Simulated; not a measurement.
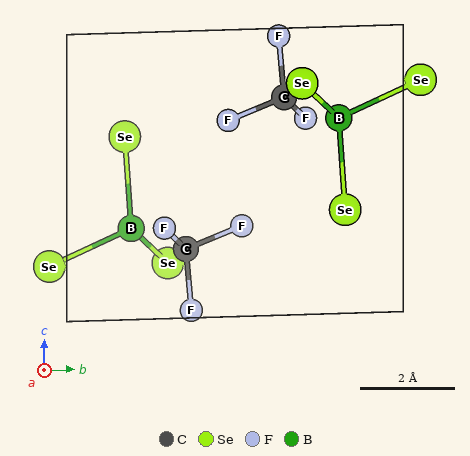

**Figure 1.** The structure as given in the input (ball-and-stick view of the cell of the calculation, along the a axis).

# Density-of-states calculation of BCSe3F3

BCSe3F3 (16 atoms in the cell), computed with DFT with r2SCAN, PAW plane waves, no spin polarisation.

The structure is a generated one, with these elements put on the sites of a known structure type; it need not be a known phase. Figures and captions count atoms from 1; the log counts them from 0 in places.

The input
```yaml
crystal:
  lattice:
    - [5.732125, 4.619076, 0.0]
    - [5.732125, -4.619076, 0.0]
    - [0.290938, 0.0, -6.123961]
  atoms:
    - { symbol: C, position: [0.3542, 0.3542, 0.2408] }
    - { symbol: C, position: [0.6458, 0.6458, 0.7592] }
    - { symbol: Se, position: [0.3005, 0.9488, 0.19383] }
    - { symbol: Se, position: [0.0512, 0.6995, 0.80617] }
    - { symbol: Se, position: [0.6995, 0.0512, 0.80617] }
    - { symbol: Se, position: [0.9488, 0.3005, 0.19383] }
    - { symbol: F, position: [0.37036, 0.37036, 0.0265] }
    - { symbol: F, position: [0.62964, 0.62964, 0.9735] }
    - { symbol: Se, position: [0.17275, 0.17275, 0.6389] }
    - { symbol: Se, position: [0.82725, 0.82725, 0.3611] }
    - { symbol: B, position: [0.19175, 0.19175, 0.31805] }
    - { symbol: B, position: [0.80825, 0.80825, 0.68195] }
    - { symbol: F, position: [0.52016, 0.29056, 0.3157] }
    - { symbol: F, position: [0.70944, 0.47984, 0.6843] }
    - { symbol: F, position: [0.47984, 0.70944, 0.6843] }
    - { symbol: F, position: [0.29056, 0.52016, 0.3157] }
  symmetry: { tolerance: 0.0003 }
kpoints:
  mp_grid: { grid: [4, 4, 5], shift: [0, 0, 0] }
magnetization:
  spin_polarized: false
scf:
  occupations: { method: fermi_dirac }
  lower_state_search: "off"
  max_iter: 200
hamiltonian:
  pseudopotentials: { kind: paw }
  xc: r2scan
basis:
  ecutwfc: 500
  fft_grid_basis: typed
output:
  forces: true
  stress: true
  eigenvalues: true
  bader: true
  populations: true
  elf: true
  write_potential: true
  volumetric_format: npy
  dos:
    e_range: [-12, 8]
    de: 0.05
    projected: { site_lists: { B: [B], C: [C], F: [F], Se: [Se] } }
  write_density: true
checkpoint:
  read: saved_state
```

Launch command:
```bash
dft run input.yaml --threads 1 --pin off --max-ram 2560MiB --backend cpu --events-out ev --progress --plain --runs-dir out
```

What the program printed
```
Engine: dft, x86_64-unknown-linux-gnu
Pseudopotentials: kind: paw
Pseudopotential: C, paw, valence charge 4, recommended cutoff 500 eV (meta_gga), C.paw
Pseudopotential: Se, paw, valence charge 16, recommended cutoff 500 eV (meta_gga), Se.paw
Pseudopotential: F, paw, valence charge 7, recommended cutoff 500 eV (meta_gga), F.paw
Pseudopotential: B, paw, valence charge 3, recommended cutoff 500 eV (meta_gga), B.paw
Functional definition: r2SCAN
  parameter k0 = 0.174
  parameter k1 = 0.065
  parameter a1 = 4.9479
  exchange = r2scan_x(k0 = k0, k1 = k1, a1 = a1)
  correlation = r2scan_c
Crystal: 16 atoms, lattice volume = 324.290 Å³
Basis set: ecut = 500 eV, 8237 PW (Γ), exchange–correlation on 216×216×180 points (64 copies of the dense FFT grid, shifted against one another)
Bands: 92, of which v1, the nominal top of the filled ones, is band 76 counted from 1 (75 counted from 0)
Symmetry: 4 space group operations
Space group: C2/m (ITA 12), of the structure as read, at distance tolerance 2.1e-3 Å
k-points: 27 of 80
Non-local potential: C, projectors of the file, l = 0: 2, l = 1: 2, l = 2: 1
Non-local potential: Se, projectors of the file, l = 0: 2, l = 1: 2, l = 2: 3, l = 3: 1
Non-local potential: F, projectors of the file, l = 0: 2, l = 1: 2, l = 2: 1
Non-local potential: B, projectors of the file, l = 0: 2, l = 1: 2, l = 2: 1
PAW form: soft (Blöchl's): semilocal exchange-correlation on the pseudo side does not see the compensation charge
PAW frozen core: C, regenerated for the run's functional (the file was generated under x = pbe(κ = 0.804, μ = 0.2195149727645171), c = pbe(β = 0.06672455060314922))
PAW frozen core: Se, regenerated for the run's functional (the file was generated under x = pbe(κ = 0.804, μ = 0.2195149727645171), c = pbe(β = 0.06672455060314922))
PAW frozen core: F, regenerated for the run's functional (the file was generated under x = pbe(κ = 0.804, μ = 0.2195149727645171), c = pbe(β = 0.06672455060314922))
PAW frozen core: B, regenerated for the run's functional (the file was generated under x = pbe(κ = 0.804, μ = 0.2195149727645171), c = pbe(β = 0.06672455060314922))
PAW one-centre angular grid: C, 302 points (default); XC on 239 of its mesh's 2573 points in the sphere
PAW one-centre angular grid: Se, 590 points (default); XC on 160 Gauss nodes
PAW one-centre angular grid: F, 302 points (default); XC on 160 Gauss nodes
PAW one-centre angular grid: B, 302 points (default); XC on 160 Gauss nodes
Initial density: read from a saved state, or passed on in memory by an earlier SCF of this step, an earlier step, the calling program or the single point that the run made first
Initial wavefunctions: pseudopotential atomic-orbital guess
Functional: x = r2scan, c = r2scan; τ floored in thin density (d = 2e-4 eV/Å³)
iter 1 solved again at ethr=9.44e-7 eV; its pass at ethr=3.10e-3 eV (dr2=1.44e-3 eV) is discarded
SCF iter   1: F=-38533.843238 eV  HF=-38533.832947 eV  |F-HF|=1.03e-2  |Δ(HF+E_count)|=         —  Δρ=8.93e-4  dr2=1.08e-3  dr2_τ=5.35e-4  ethr=9.44e-7  ⟨swp⟩=3.1  Hψ=15302  notcnv=0
preconditioner: auto → LDOS  [metal: Δε(μ)=0.026 eV  Ē_g=11.910 eV  σ=0.100 eV  W_gap=0.07  n_scr=80 (ndim 8)  ℏωp=18.4 eV  f_vac=0.151  D(μ)=11.59/eV (n_scr^D=86)  β→1.0]
SCF iter   2: F=-38533.843764 eV  HF=-38533.843802 eV  |F-HF|=3.74e-5  |Δ(HF+E_count)|=   1.09e-2  Δρ=2.58e-4  dr2=1.78e-4  dr2_τ=1.46e-5  ethr=7.09e-7  ⟨swp⟩=2.0  Hψ=4260  notcnv=0
SCF iter   3: F=-38533.843805 eV  HF=-38533.843808 eV  |F-HF|=2.98e-6  |Δ(HF+E_count)|=   6.42e-6  Δρ=9.17e-5  dr2=2.72e-5  dr2_τ=1.63e-6  ethr=1.17e-7  ⟨swp⟩=2.0  Hψ=3852  notcnv=0
SCF iter   4: F=-38533.843984 eV  HF=-38533.843984 eV  |F-HF|=4.17e-8  |Δ(HF+E_count)|=   1.76e-4  Δρ=3.49e-5  dr2=3.24e-6  dr2_τ=3.02e-7  ethr=1.79e-8  ⟨swp⟩=2.0  Hψ=3741  notcnv=0
SCF iter   5: F=-38533.843985 eV  HF=-38533.843985 eV  |F-HF|=1.43e-7  |Δ(HF+E_count)|=   1.10e-6  Δρ=1.12e-5  dr2=4.22e-7  dr2_τ=1.37e-8  ethr=2.13e-9  ⟨swp⟩=2.0  Hψ=3716  notcnv=0
SCF iter   6: F=-38533.843985 eV  HF=-38533.843985 eV  |F-HF|=1.53e-8  |Δ(HF+E_count)|=   6.19e-8  Δρ=3.01e-6  dr2=3.44e-8  dr2_τ=1.18e-9  ethr=6.58e-11  ⟨swp⟩=12.5  Hψ=17707  notcnv=0
SCF 1 converged in 6 iterations: F = -38533.843985 eV  dr2 = 3.44e-8
  greatest PAW one-centre occupation: 1.000 electrons in one spin orbital (limit 2), on the Se atom at site 5 (counted from 0), in its partial waves of l = 2
```

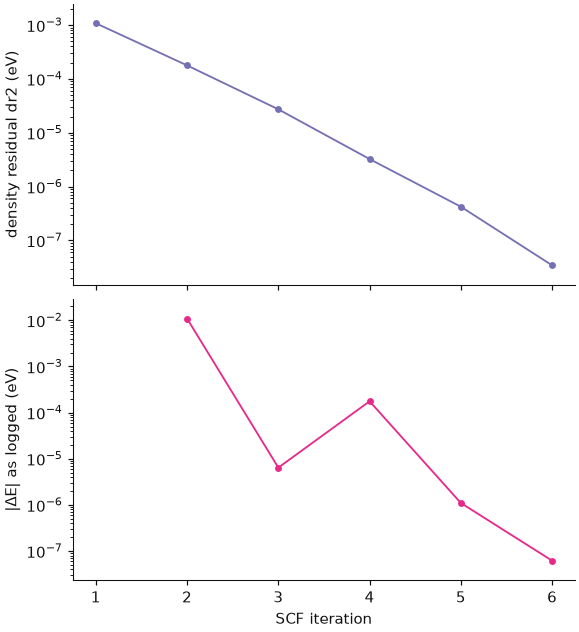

**Figure 2.** Convergence of the self-consistent field: density residual dr2 and size of the energy change against the SCF iteration. The residual falls at every step.

```
SCF converged after 6 iterations
Free energy (F): -38533.843985 eV
Harris-Foulkes:  -38533.843985 eV  (|F-HF|=1.53e-8)
Internal energy: -38533.462407 eV  (E = F + TS)
E sigma→0 (E₀):  -38533.653196 eV
Entropy (-TS):   -0.381578 eV (-23.849 meV/atom)
Fermi energy:    2.811172 eV
--- Per-component energies (eV) ---
  E_band       = -3292.496870
  E_kinetic    = 2211.443991
  E_local      = -21279.708571  (includes V_loc(G=0)·N_el)
  E_nonlocal   = -3055.665744
  E_hartree    = 9727.306117
  E_xc         = -1200.154102
  E_vxc        = -1518.122884  (∫ρ·V_xc dr)
  E_paw        = -13133.164317  (= ΣΔE_a)
  E_vpaw       = 799.100045  (= ΣTr[D̂ρ^β])
  E_aug_tail   = 0.004878  (compensation charges beyond the density's cutoff)
  E_vtau       = 95.833893  (kinetic-family band-sum trace: ∫τ·v_τ [+ j·A + Jᵃ·Aᵃ] dr)
  E_ewald      = -11792.661256
  E_core_change = -10.863402  (= ΣΔE_core)
  E_smearing   = -0.381578  (= −TS)
  E_closure    = 0.000000  (closes the sum)
  Σ components = -38533.843985   (vs F -38533.843985, Δ=0.00e0)
--- Forces (eV/Å), atoms counted from 1 ---
  atom   1  C     -2.88153244     0.00000000    -0.45476102
  atom   2  C      2.88153244    -0.00000000     0.45476102
  atom   3  Se    -0.01564678     0.08969672     0.01980548
  atom   4  Se     0.01564678     0.08969672    -0.01980548
  atom   5  Se     0.01564678    -0.08969672    -0.01980548
  atom   6  Se    -0.01564678    -0.08969672     0.01980548
  atom   7  F      0.07628777    -0.00000000     1.20083345
  atom   8  F     -0.07628777     0.00000000    -1.20083345
  atom   9  Se    -0.40620331     0.00000000    -0.42970773
  atom  10  Se     0.40620331    -0.00000000     0.42970773
  atom  11  B      2.32226151    -0.00000000     0.85183510
  atom  12  B     -2.32226151     0.00000000    -0.85183510
  atom  13  F      0.57304107     1.15133968    -0.61962645
  atom  14  F     -0.57304107     1.15133968     0.61962645
  atom  15  F     -0.57304107    -1.15133968     0.61962645
  atom  16  F      0.57304107    -1.15133968    -0.61962645
  max |Σ_I F_I| component: 2.22e-16 eV/Å
--- Stress (GPa, compression-positive) ---
       -4.563188       0.000000      -1.457181
        0.000000       1.209010      -0.000000
       -1.457187      -0.000000       0.527260
  P = ⅓ Tr σ = -0.9423 GPa (-9.423 kbar)
--- Band table (eV; the first three rows and the last of 27) ---
  k-point 0: bands = ["-45.3899", "-45.3899", "-45.3827", "-45.3827", "-45.3394", "-45.3392", "-45.3386", "-45.3386", "-45.3373", "-45.3373", "-45.3362", "-45.3361", "-45.3344", "-45.3344", "-45.3231", "-45.3231", "-45.3024", "-45.3024", "-45.2923", "-45.2922", "-45.2906", "-45.2906", "-45.2800", "-45.2799", "-45.2790", "-45.2788", "-45.2629", "-45.2629", "-45.2624", "-45.2624", "-26.7160", "-26.6877", "-24.2117", "-24.1982", "-24.1095", "-24.0878", "-11.3800", "-11.1242", "-9.6378", "-9.5763", "-9.5759", "-9.5631", "-9.4762", "-9.4105", "-6.8267", "-6.7744", "-6.7623", "-6.7191", "-6.2475", "-6.1702", "-3.4625", "-3.4420", "-3.3405", "-3.1943", "-3.0849", "-2.6119", "-2.3656", "-2.3556", "-2.3139", "-2.2712", "-1.6960", "-1.6262", "-0.7710", "-0.6524", "-0.4267", "-0.3838", "-0.1813", "0.2572", "1.5250", "1.5419", "1.6299", "1.6519", "2.0619", "2.2807", "2.3035", "2.7845", "3.1310", "3.1801", "3.2976", "3.4033", "8.7212", "9.4845", "9.6780", "9.8525", "9.9340", "10.2253", "10.3211", "10.8592", "10.9019", "11.5076", "11.8884", "12.0808"]
  k-point 1: bands = ["-45.3899", "-45.3899", "-45.3827", "-45.3827", "-45.3394", "-45.3392", "-45.3386", "-45.3386", "-45.3373", "-45.3373", "-45.3363", "-45.3362", "-45.3344", "-45.3344", "-45.3231", "-45.3231", "-45.3024", "-45.3024", "-45.2923", "-45.2922", "-45.2906", "-45.2906", "-45.2800", "-45.2799", "-45.2790", "-45.2788", "-45.2629", "-45.2629", "-45.2624", "-45.2624", "-26.7137", "-26.6899", "-24.2114", "-24.1985", "-24.1079", "-24.0898", "-11.3346", "-11.1122", "-9.7213", "-9.5842", "-9.5653", "-9.5520", "-9.4839", "-9.4370", "-6.8203", "-6.7799", "-6.7660", "-6.7235", "-6.2618", "-6.1660", "-3.4471", "-3.4469", "-3.3404", "-3.2110", "-2.9749", "-2.5612", "-2.3932", "-2.3526", "-2.3450", "-2.2393", "-1.6882", "-1.6206", "-0.6745", "-0.5116", "-0.4756", "-0.3139", "-0.2265", "0.1795", "1.1897", "1.2952", "1.7898", "1.9327", "2.1718", "2.2412", "2.5780", "2.5980", "2.9357", "3.1211", "3.2482", "3.4291", "8.8142", "9.2139", "9.5230", "9.7068", "10.0294", "10.2741", "10.4770", "10.5722", "10.9237", "11.4987", "11.8530", "11.8913"]
  k-point 2: bands = ["-45.3899", "-45.3899", "-45.3827", "-45.3827", "-45.3394", "-45.3392", "-45.3386", "-45.3386", "-45.3373", "-45.3373", "-45.3363", "-45.3362", "-45.3344", "-45.3343", "-45.3231", "-45.3231", "-45.3024", "-45.3024", "-45.2924", "-45.2922", "-45.2907", "-45.2906", "-45.2800", "-45.2799", "-45.2790", "-45.2788", "-45.2629", "-45.2629", "-45.2624", "-45.2624", "-26.7085", "-26.6948", "-24.2109", "-24.1990", "-24.1043", "-24.0942", "-11.2409", "-11.1059", "-9.8440", "-9.5880", "-9.5603", "-9.5572", "-9.5079", "-9.4601", "-6.8085", "-6.7948", "-6.7645", "-6.7321", "-6.2815", "-6.1600", "-3.4548", "-3.4104", "-3.3407", "-3.2598", "-2.7726", "-2.5856", "-2.4234", "-2.3437", "-2.3166", "-2.2070", "-1.6798", "-1.6070", "-0.5929", "-0.4398", "-0.3129", "-0.2513", "-0.0228", "0.0422", "0.8785", "1.2013", "1.6974", "1.7961", "2.0174", "2.2525", "2.6747", "2.8830", "2.9319", "2.9985", "3.1613", "3.4383", "8.4568", "9.0991", "9.6160", "9.6344", "10.1392", "10.3287", "10.4856", "10.6872", "10.8231", "11.5575", "11.6149", "11.6462"]
  k-point 26: bands = ["-45.3899", "-45.3899", "-45.3827", "-45.3827", "-45.3393", "-45.3393", "-45.3387", "-45.3385", "-45.3373", "-45.3373", "-45.3363", "-45.3362", "-45.3344", "-45.3344", "-45.3231", "-45.3231", "-45.3024", "-45.3024", "-45.2923", "-45.2922", "-45.2907", "-45.2906", "-45.2800", "-45.2799", "-45.2790", "-45.2788", "-45.2629", "-45.2629", "-45.2624", "-45.2624", "-26.7084", "-26.6948", "-24.2112", "-24.1989", "-24.1042", "-24.0942", "-11.2273", "-11.1821", "-9.6820", "-9.6498", "-9.6446", "-9.4946", "-9.4641", "-9.4507", "-6.8774", "-6.7976", "-6.7793", "-6.7408", "-6.2169", "-6.1435", "-3.4923", "-3.4548", "-3.3122", "-3.2926", "-3.0155", "-2.6458", "-2.4317", "-2.3214", "-2.2834", "-2.2568", "-1.6812", "-1.6027", "-0.5526", "-0.4251", "-0.2077", "-0.1578", "-0.1238", "0.1109", "1.1455", "1.4004", "1.6762", "1.7965", "2.2487", "2.4057", "2.5104", "2.7478", "2.7621", "2.9192", "3.0992", "3.6006", "8.2463", "9.1831", "9.3203", "9.3811", "9.8943", "10.1566", "10.3740", "10.4833", "11.0674", "11.2553", "11.5289", "11.6981"]
--- Löwdin populations: 16 sites ---
  site symbol       q [e]
     0      C      3.1615
     1      C      3.1615
     2     Se     15.8235
     3     Se     15.8235
     4     Se     15.8235
     5     Se     15.8235
     6      F      7.2304
     7      F      7.2304
     8     Se     15.8496
     9     Se     15.8496
    10      B      3.3134
    11      B      3.3134
    12      F      7.2167
    13      F      7.2167
    14      F      7.2167
    15      F      7.2167
  spilling = 0.004800 (of n_electrons = 152.000000)
--- Bader charges: 16 sites ---
  site symbol  charge [e]  shift [e]
     0      C      1.7617     0.0128
     1      C      1.7617     0.0128
     2     Se     -0.2526     0.0028
     3     Se     -0.2527     0.0028
     4     Se     -0.2526     0.0028
     5     Se     -0.2527     0.0028
     6      F     -0.7073     0.0037
     7      F     -0.7073     0.0037
     8     Se     -0.2701     0.0028
     9     Se     -0.2701     0.0028
    10      B      1.1397     0.0101
    11      B      1.1397     0.0101
    12      F     -0.7093     0.0037
    13      F     -0.7094     0.0037
    14      F     -0.7094     0.0037
    15      F     -0.7094     0.0037
  estimated error of the sums over rays = 3.0e-4 e
```

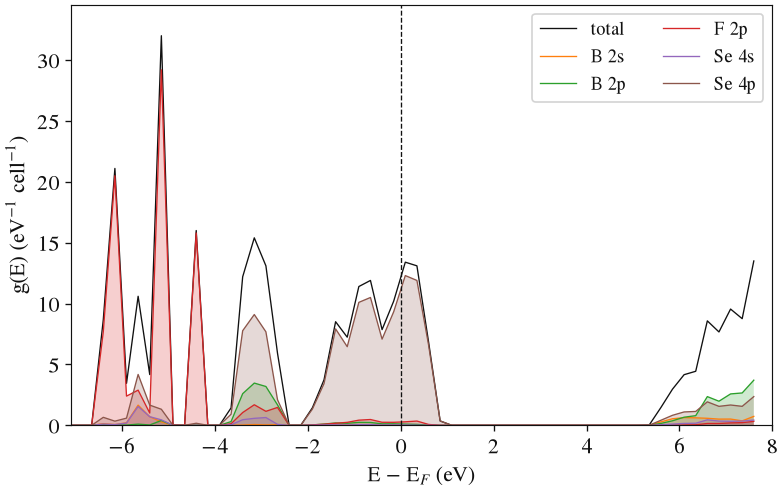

**Figure 3.** Density of states (projected on Löwdin-orthogonalised atomic shells), with energies from the Fermi level. There are states at the Fermi level: a metal at this level of theory.

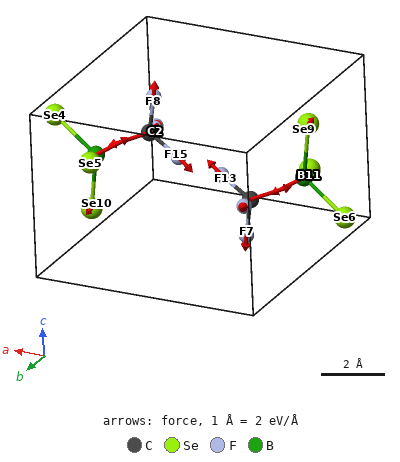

**Figure 4.** Forces on the atoms as red arrows (ball-and-stick view of the cell of the calculation, seen at an oblique angle; atoms are numbered from 1 in the order of the input); the smallest are left out. The largest act on C1, C2 (2.92 eV/Å); B11, B12 (2.47 eV/Å); F13, F14, F15, F16 (1.43 eV/Å); F7, F8 (1.20 eV/Å). The geometry is not a stationary point of this energy.

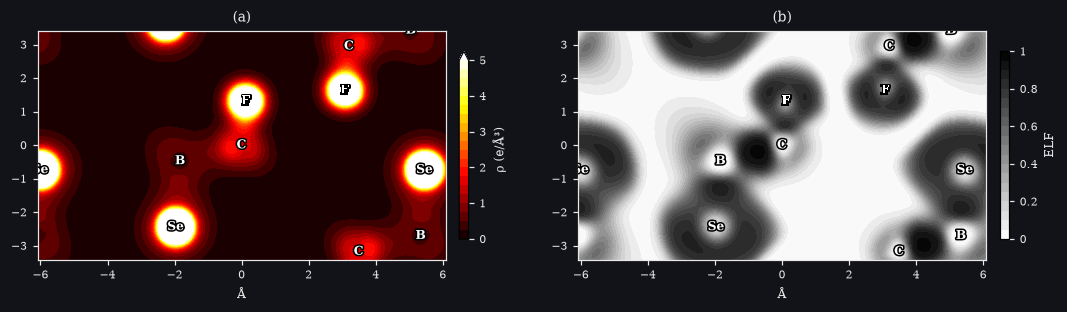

**Figure 5.** (a) valence charge density (pseudo); (b) electron localisation function on the (010) plane of the conventional cell. The section cuts through C, F, Se and B sites. C–F (1.32 Å): ρ is about 2.6 e/Å³ halfway; the ELF peaks at about 0.85 between the atoms, which marks a shared but strongly polarised pair. The density dies away to nearly zero in the voids. The fields are those of the smooth PAW valence density.

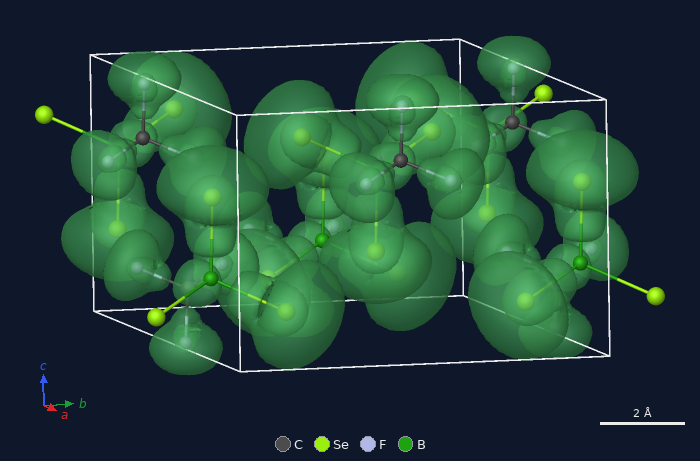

**Figure 6.** Isosurface of the ELF at 0.7 (green), seen slightly off an axis. Only the valence region is drawn (cores and ρ < 0.01 e/Å³ removed). Sticks mark near contacts. The outline is the cell set on symmetry axes.

Key numbers

```json
{"quantity": "outcome", "value": "converged"}
{"quantity": "space group (tolerance 0.01 Å)", "value": "C2/m (12)"}
{"quantity": "electrons treated", "value": "152"}
{"quantity": "free energy", "value": "−38533.8440 eV"}
{"quantity": "Fermi energy", "value": "2.811 eV"}
{"quantity": "pressure", "value": "−0.94 GPa"}
{"quantity": "electronic character", "value": "metal"}
{"quantity": "largest force (length of the vector)", "value": "2.917 eV/Å"}
{"quantity": "hardware", "value": "1 thread of an x86-64 CPU, shared host"}
{"quantity": "wall time", "value": "6.5 min"}
{"quantity": "peak memory", "value": "1.5 GiB"}
```
